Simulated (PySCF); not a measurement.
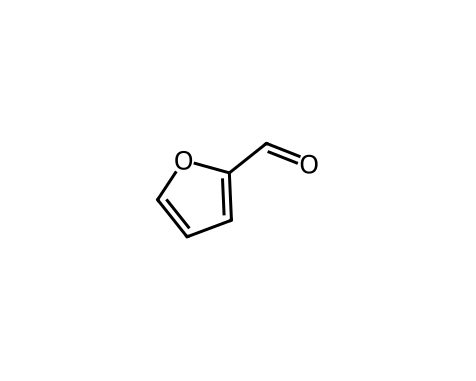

Transcribe the drawing into SMILES.

Answer. O=Cc1ccco1

Give the formula, hydrogens included.

Answer. C5H4O2.

An optimisation with PBE0-D3(BJ)/def2-SVP gave a structure of which point group?

Answer. Cs. Other conformers may differ.

More results for the same structure follow; atom numbers are the same in all pictures, views and colours differ. The geometry was computed by an optimisation with PBE0-D3(BJ)/def2-SVP. No frequency run is at hand to confirm it as a minimum.

**Geometry**

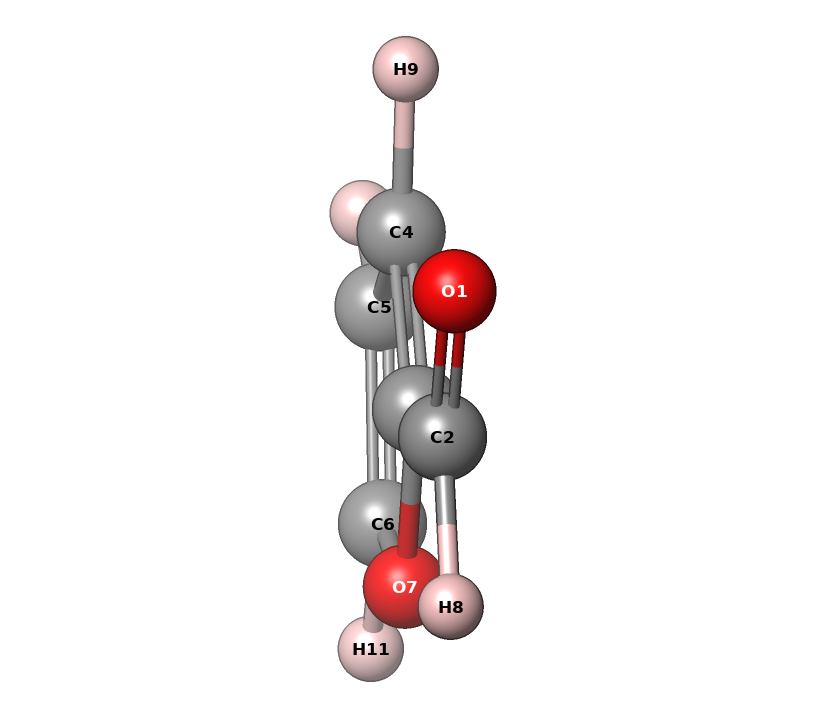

C3 lies behind C2. The molecule seen nearly along the C2–C3 bond, C2 in front. Distant atoms are faded towards the background colour. No frequency run is at hand to confirm it as a minimum.

What is the torsion angle O1–C2–C3–O7? The sign is positive where the front bond must turn clockwise to cover the back bond.

Answer. 180°, antiperiplanar (anti).

**Dipole moment**

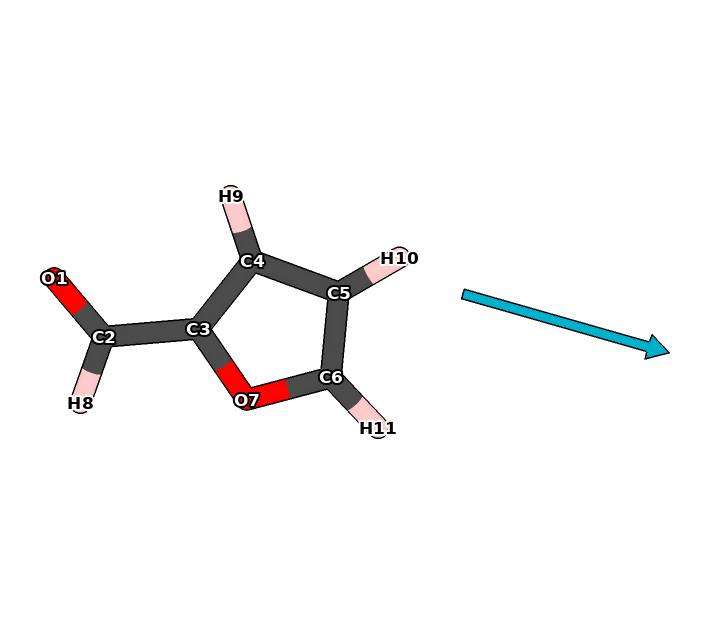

The arrow beside the molecule shows the direction of the dipole moment, from the negative to the positive end (its length means nothing). No frequency run is at hand to confirm it as a minimum. Properties computed with B3LYP/pcJ-1, gas phase (PySCF 2.14.0).

How large is the dipole moment?

Answer. 3.64 D; it points from the side of O1 to the side of H11 (the outermost atoms at the two ends).

**NMR shielding**

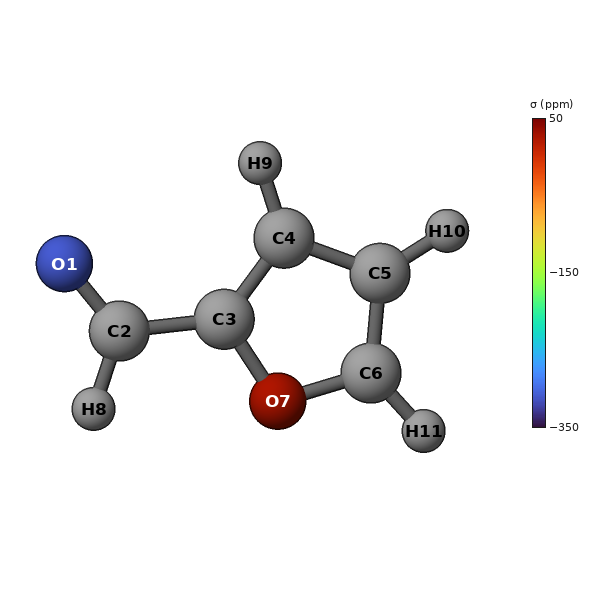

Atoms are coloured by their isotropic NMR shieldings (O only, the others grey). No frequency run is at hand to confirm it as a minimum. Method: GIAO PBE0/pcSseg-1 NMR shielding, non-relativistic, gas phase (PySCF 2.14.0).

Give the isotropic NMR shieldings of the O atoms atom by atom.

```
atom  σ (ppm)
  O1   −310.5
  O7     25.7
```

**Ring current**

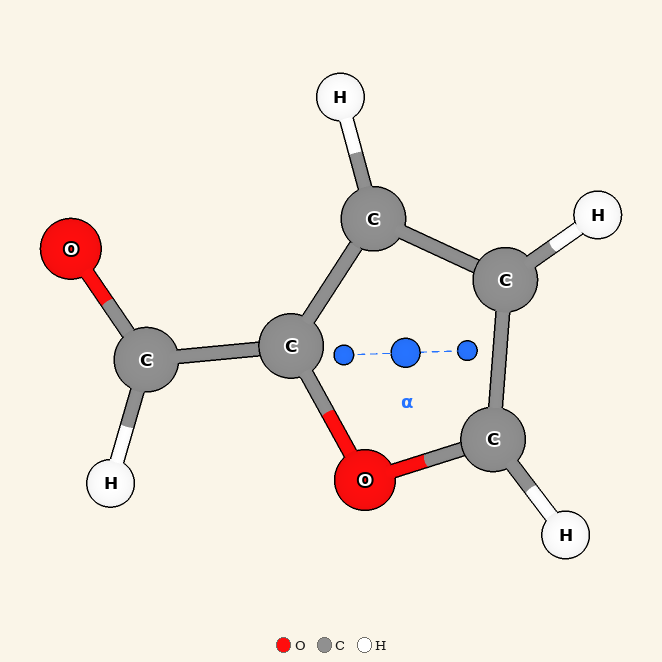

The small points mark where nucleus-independent chemical shifts (NICS) were computed: at the centre of each lettered ring and 1 Å above and below it. No frequency run is at hand to confirm it as a minimum. Level of theory: GIAO PBE0/pcSseg-1 NMR shielding, non-relativistic, gas phase (PySCF 2.14.0).

Give NICS(0), NICS(1) and the out-of-plane component NICS(1)zz for each ring (means of the two sides).

| ring | members | NICS(0) | NICS(1) | NICS(1)zz |
| --- | --- | --- | --- | --- |
| α | C4O | −11.9 | −10.7 | −26.7 |

Values in ppm.

What do the values say about the ring currents?

Answer. Ring α: diatropic, as in an aromatic ring. NICS is one index among several.

Wall times with 11 atoms in the input: PBE0/pcSseg-1 NMR shielding, 8.9 s; B3LYP/pcJ-1 indirect spin-spin coupling, 16 s; PBE0-D3(BJ)/def2-SVP geometry optimisation, 33 s. They ran on one thread (processor not recorded). Each time covers all that its run computed.
